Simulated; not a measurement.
# Two runs on SiC

System: SiC (F-43m, 2 atoms in the cell).
Method of run 1: DFT, PBE, norm-conserving pseudopotentials, the program's default files, scalar-relativistic, no spin polarisation.

Text and figures count atoms from 1; the logs count them from 0 in places.

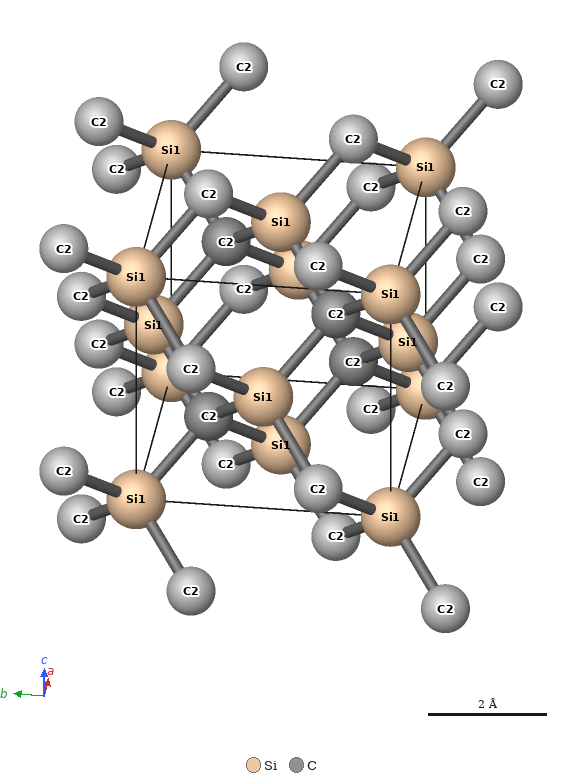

**Figure 1.** The structure (ball-and-stick view of the cell 4 times as large as that of the calculation, set on its symmetry axes, seen at an oblique angle; neighbours outside the cell are drawn fainter; atoms are numbered from 1 in the order of the input). Near neighbours in the crystal (not all of them lie inside the picture): Si has 4 C at 1.90 Å; C has 4 Si at 1.90 Å.

## Input, run 1
```yaml
crystal:
  lattice:
    - [0.0, 2.1898574282, 2.1898574282]
    - [2.1898574282, 0.0, 2.1898574282]
    - [2.1898574282, 2.1898574282, 0.0]
  atoms:
    - { symbol: Si, position: [0.0, 0.0, 0.0] }
    - { symbol: C, position: [0.25, 0.25, 0.25] }
kpoints:
  mp_grid: { grid: [15, 15, 15] }
scf:
  occupations: { method: fermi_dirac, width: 0.05 }
hamiltonian:
  xc: pbe
  pseudopotentials: { kind: nc }
output:
  forces: true
  stress: true
  eigenvalues: true
```

Command:
```bash
dft run input.yaml --threads 1 --pin off --max-ram 2048MiB --backend cpu --events-out ev --progress --plain --runs-dir out
```

Hardware: 1 thread of Intel Xeon (Sapphire Rapids), 64 GiB of memory available, shared host.

## Output, shortened to warnings, some set-up lines, iterations and results (run 1)
```
Basis set: ecut = 1115.666836 eV, 1807 PW (Γ), exchange–correlation on 72×72×72 points (8 copies of the dense FFT grid, shifted against one another)
Symmetry: 24 space group operations
k-points: 120 of 3375 (time reversal used)
Initial density: superposition of atomic densities (chi_scale 0.1, normalization cell, long waves kept (reshape's long-wave potential 0.00 eV rms))
[...]
SCF iter   1: F=—  HF=-281.048286 eV  |F-HF|=—  |Δ(HF+E_count)|=         —  Δρ=1.38e-1  dr2=4.88e0  ethr=3.10e-3  ⟨swp⟩=6.4  Hψ=8932  notcnv=0
SCF iter   2: F=—  HF=-279.635478 eV  |F-HF|=—  |Δ(HF+E_count)|=    1.41e0  Δρ=4.89e-2  dr2=3.20e-1  ethr=3.10e-3  ⟨swp⟩=3.5  Hψ=3476  notcnv=0
SCF iter   3: F=—  HF=-279.561450 eV  |F-HF|=—  |Δ(HF+E_count)|=   7.40e-2  Δρ=1.94e-2  dr2=4.08e-2  ethr=3.10e-3  ⟨swp⟩=2.8  Hψ=2049  notcnv=0
SCF iter   4: F=—  HF=-279.560073 eV  |F-HF|=—  |Δ(HF+E_count)|=   1.38e-3  Δρ=1.14e-3  dr2=1.99e-4  ethr=5.10e-4  ⟨swp⟩=2.0  Hψ=1437  notcnv=0
SCF iter   5: F=—  HF=-279.560156 eV  |F-HF|=—  |Δ(HF+E_count)|=   8.34e-5  Δρ=2.20e-4  dr2=3.54e-6  ethr=2.49e-6  ⟨swp⟩=2.2  Hψ=1425  notcnv=0
SCF iter   6: F=—  HF=-279.560162 eV  |F-HF|=—  |Δ(HF+E_count)|=   5.54e-6  Δρ=3.21e-5  dr2=1.25e-7  ethr=4.42e-8  ⟨swp⟩=2.3  Hψ=1410  notcnv=0
SCF iter   7: F=-279.560162 eV  HF=-279.560162 eV  |F-HF|=9.22e-10  |Δ(HF+E_count)|=   8.43e-9  Δρ=5.05e-6  dr2=2.83e-9  ethr=1.25e-9  ⟨swp⟩=6.1  Hψ=5149  notcnv=0
SCF 1 converged in 7 iterations: F = -279.560162 eV  dr2 = 2.83e-9
SCF converged after 7 iterations
Free energy (F): -279.560162 eV
Harris-Foulkes:  -279.560162 eV  (|F-HF|=9.22e-10)
Internal energy: -279.560162 eV  (E = F + TS)
E sigma→0 (E₀):  -279.560162 eV
Fermi energy:    10.046218 eV
--- Per-component energies (eV) ---
  E_band       = 27.615507
  E_kinetic    = 160.061216
  E_local      = -106.114570  (includes V_loc(G=0)·N_el)
  E_nonlocal   = 20.484923
  E_hartree    = 31.977554
  E_xc         = -102.597477
  E_vxc        = -110.770746  (∫ρ·V_xc dr)
  E_ewald      = -283.371807
  E_smearing   = -0.000000  (= −TS)
  E_closure    = -0.000000  (closes the sum)
  Σ components = -279.560162   (vs F -279.560162, Δ=0.00e0)
--- Forces (eV/Å), atoms counted from 1 ---
  atom   1  Si     0.00000000    -0.00000000     0.00000000
  atom   2  C     -0.00000000     0.00000000    -0.00000000
  max |Σ_I F_I| component: 3.70e-17 eV/Å
--- Stress (GPa, compression-positive) ---
        0.171904      -0.000000      -0.000000
        0.000000       0.171904       0.000000
       -0.000000       0.000000       0.171904
  P = ⅓ Tr σ = 0.1719 GPa (1.719 kbar)
```

Run 2 used a changed input.

## The two runs side by side

```csv
quantity,run 1,run 2
outcome,converged,converged
free energy per atom (eV),−139.7801,−4464.7694
pressure (GPa),0.17,0.02
largest force (eV/Å),0.000,0.000
SCF iterations,7,8
irreducible k-points,120,120
plane waves at Γ,1807,307
wall time (shared host),4.9 s,5.9 s
```

What was changed in the input?

The change (lines with − go, lines with + come):
```diff
-  pseudopotentials: { kind: nc }
+  pseudopotentials: { kind: all_electron, datasets: crystal }
```

The total energies belong to different models, so their difference says nothing on which is more stable or more accurate. The pressure goes from 0.17 to 0.02 GPa. The SCF takes 8 iterations against 7. The plane waves at Γ go from 1807 to 307. The two runs start from different initial densities, which also moves the count.

## Output, shortened to warnings, some set-up lines, iterations and results (run 2)
```
Basis set: ecut = 340 eV, 307 PW (Γ), exchange–correlation on 48×48×48 points (8 copies of the dense FFT grid, shifted against one another)
Symmetry: 24 space group operations
k-points: 120 of 3375 (time reversal used)
Initial density: superposition of atomic densities (neutral atoms: chi_scale 0, normalization atom)
[...]
SCF iter   1: F=—  HF=-8931.091024 eV  |F-HF|=—  |Δ(HF+E_count)|=         —  Δρ=1.54e-1  dr2=5.94e0  ethr=7.35e-2  ⟨swp⟩=2.0  Hψ=5748  notcnv=0
SCF iter   2: F=—  HF=-8929.581298 eV  |F-HF|=—  |Δ(HF+E_count)|=    1.51e0  Δρ=4.93e-2  dr2=3.34e-1  ethr=4.00e-3  ⟨swp⟩=2.6  Hψ=4502  notcnv=0  defer=5
SCF iter   3: F=—  HF=-8929.519731 eV  |F-HF|=—  |Δ(HF+E_count)|=   6.16e-2  Δρ=1.73e-2  dr2=3.63e-2  ethr=4.00e-3  ⟨swp⟩=2.4  Hψ=1980  notcnv=0  defer=3
SCF iter   4: F=—  HF=-8929.535960 eV  |F-HF|=—  |Δ(HF+E_count)|=   1.62e-2  Δρ=4.94e-3  dr2=3.90e-3  ethr=4.53e-4  ⟨swp⟩=2.0  Hψ=2514  notcnv=0  defer=6
SCF iter   5: F=—  HF=-8929.537681 eV  |F-HF|=—  |Δ(HF+E_count)|=   1.72e-3  Δρ=8.71e-4  dr2=1.28e-4  ethr=4.88e-5  ⟨swp⟩=3.0  Hψ=1799  notcnv=0  defer=5
SCF iter   6: F=—  HF=-8929.538727 eV  |F-HF|=—  |Δ(HF+E_count)|=   1.05e-3  Δρ=2.92e-4  dr2=4.04e-6  ethr=1.60e-6  ⟨swp⟩=3.0  Hψ=2496  notcnv=0  defer=2
SCF iter   7: F=—  HF=-8929.538737 eV  |F-HF|=—  |Δ(HF+E_count)|=   1.04e-5  Δρ=3.89e-5  dr2=3.60e-8  ethr=5.06e-8  ⟨swp⟩=2.0  Hψ=1456  notcnv=0  defer=1
SCF iter   8: F=-8929.538737 eV  HF=-8929.538737 eV  |F-HF|=6.73e-11  |Δ(HF+E_count)|=   3.86e-7  Δρ=4.99e-6  dr2=4.27e-9  ethr=4.49e-10  ⟨swp⟩=3.0  Hψ=1933  notcnv=0
SCF 1 converged in 8 iterations: F = -8929.538732 eV  dr2 = 4.27e-9
  Residual-converged pass: ⟨swp⟩=3.0  Hψ=1748  notcnv=0  max |occ|·‖R‖ = 5.2e-6 eV (tolerance 5.3e-6 eV)  dr2=4.63e-9  dr2_onsite=1.90e-9  max |Δocc| = 3.0e-12
SCF converged after 8 iterations
Free energy (F): -8929.538732 eV
Harris-Foulkes:  -8929.538732 eV  (|F-HF|=6.73e-11)
Internal energy: -8929.538732 eV  (E = F + TS)
E sigma→0 (E₀):  -8929.538732 eV
Past the cutoff: the bands carry plane waves up to 1.75 times it, of which those up to 1.5 times it add -0.000303 eV an atom, each by itself; the spheres take 0.000159 eV an atom off the energy for waves past 1.75 times it
By the cutoff:   a pressure is off by up to 0.008 GPa (1.2 times the spheres' own share and the shells' term, over an atom's volume, and 0.004 GPa: a bound that held against runs at twice the plane waves)
Past the cutoffs: a stress includes 0.0034 GPa for waves and charges beyond them, in addition to the slope of what the spheres take
In the spheres:  the bands' charges fall short by 6.6e-7 e at most (sound up to 1e-3), those of shells solved beside the bands by 8.0e-8 e (sound up to 5e-4)
Fermi energy:    11.290791 eV
--- Per-component energies (eV) ---
  E_band       = 37.582353
  E_kinetic    = 120.253538
  E_local      = -1501.433760  (includes V_loc(G=0)·N_el)
  E_nonlocal   = 15.153125
  E_hartree    = 653.429602
  E_xc         = -85.874431
  E_vxc        = -109.126896  (∫ρ·V_xc dr)
  E_paw        = -10408.438361  (= ΣΔE_a)
  E_vpaw       = -3403.982429  (= ΣTr[D̂ρ^β])
  E_ewald      = -1332.487562
  E_smearing   = -0.000000  (= −TS)
  E_closure    = 3609.859117  (closes the sum)
  Σ components = -8929.538732   (vs F -8929.538732, Δ=0.00e0)
  The terms above E_closure are by the made datasets' own strengths, without shells solved beside the bands.
--- Forces (eV/Å), atoms counted from 1 ---
  atom   1  Si     0.00000000     0.00000000    -0.00000000
  atom   2  C     -0.00000000    -0.00000000     0.00000000
  max |Σ_I F_I| component: 2.04e-16 eV/Å
--- Stress (GPa, compression-positive) ---
        0.015945      -0.000000       0.000000
        0.000000       0.015945       0.000000
       -0.000000       0.000000       0.015945
  P = ⅓ Tr σ = 0.0159 GPa (0.159 kbar)
  It holds what live shells' own plane waves past their cutoff add
```
